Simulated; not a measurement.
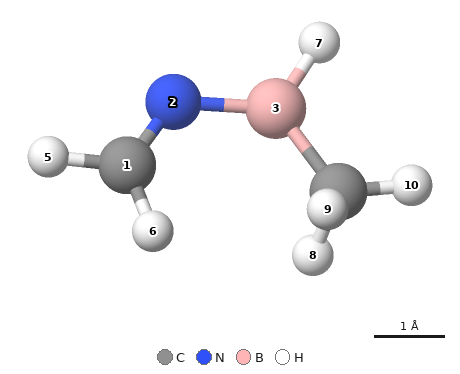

Starting structure of C2H6BN (coarse preliminary run). A ball-and-stick model, seen at a tilt.

The start comes from a force field.

Level of theory: RKS PBE-D4/def2-SVP.

The input:
```yaml
crystal:
  periodic: [false, false, false]
  atoms:
    - {symbol: C, position_ang: [-1.079600, 0.812200, -1.122100]}
    - {symbol: N, position_ang: [-0.007300, 0.294800, -1.411200]}
    - {symbol: B, position_ang: [0.832500, -0.402700, -0.398600]}
    - {symbol: C, position_ang: [0.528000, -0.500800, 1.146800]}
    - {symbol: H, position_ang: [-1.690100, 1.332600, -1.941900]}
    - {symbol: H, position_ang: [-1.536300, 0.878800, -0.128600]}
    - {symbol: H, position_ang: [1.910600, -0.886900, -0.731600]}
    - {symbol: H, position_ang: [-0.470400, -1.038200, 1.235900]}
    - {symbol: H, position_ang: [0.355000, 0.522500, 1.624200]}
    - {symbol: H, position_ang: [1.240700, -1.063500, 1.730000]}
basis:
  gaussian: {orbitals: def2-SVP}
hamiltonian: {xc: pbe, dispersion: d4}
relax: {f_tol: 0.03, max_steps: 200}
```

Predict the outcome.

Answer. Over 22 accepted moves (24 points after the start) the energy falls by 29.9 kcal/mol. Largest force component: 3.8 eV/Å at the start, 0.023 eV/Å at the end. The line search rejected the trial steps at points 14, 16 of the run, counted from 0. H6 moves most after the best rigid fit: 1.64 Å. By element the largest moves are H 1.64 Å, N 0.69 Å, B 0.38 Å, C 0.37 Å. Some distances before and after: N2–B3 1.489 → 1.367 Å, C1–H5 1.147 → 1.114 Å, C4–H10 1.079 → 1.111 Å, C1–N2 1.225 → 1.257 Å. Among the angles between lasting bonds that change: C1–N2–B3 122.1° → 179.9°, C4–B3–H7 114.2° → 121.4°, B3–C4–H10 115.7° → 109.8°. Among other motions, groups turn about B3–C4 by about 60°. The run took about 70 core-seconds on a shared host.

Final geometry:

```xyz
10

C    -1.2033    1.0261   -1.3967
N    -0.3694    0.2807   -0.8238
B     0.5361   -0.5318   -0.1998
C     0.7225   -0.5586    1.3753
H    -0.9387    2.0545   -1.7334
H    -2.2475    0.6940   -1.5982
H     1.2045   -1.2489   -0.9324
H     0.5397   -1.5862    1.7570
H     0.0616    0.1423    1.9216
H     1.7776   -0.3233    1.6332
```

After the run, drawn alike:

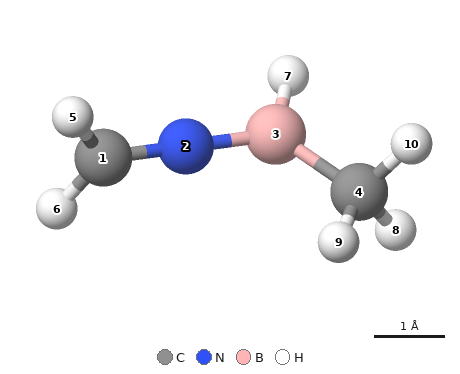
